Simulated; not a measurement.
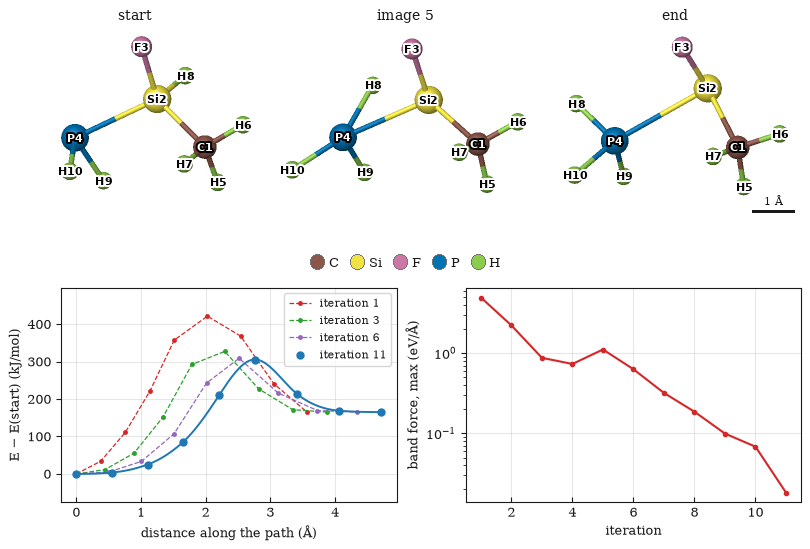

A search for the minimum-energy path of CH6FPSi by the nudged elastic band. Images are numbered from 0 (start) to 8 (end). The plot follows the band through its iterations. The picture is a ball-and-stick view, seen at a tilt.

Computed with UKS B3LYP-D4/def2-SVP. Settings: 7 movable images; climbing image; force threshold 0.05 eV/Å; iteration limit 40; starting path through a guess of the saddle point.

Question: Judge this run.

Answer: The result is final at these settings. The band converged in 11 iterations. The largest component of the band force went from 4.9 to 0.018 eV/Å. The climbing image converged on the top of the path. Its vibrational analysis gives one imaginary mode (1119i cm⁻¹), as a transition state must have. The first iteration put the highest image at 421.5 kJ/mol. Forward barrier 305.6 kJ/mol, backward barrier 140.5 kJ/mol, with image 5 at the top; the reaction energy is +165.2 kJ/mol.

The run took 4.3 min on 2 threads of Intel(R) Xeon(R) Platinum 8259CL CPU @ 2.50GHz (Skylake/Cascade Lake), with other jobs on the host, peak memory 0.3 GiB.
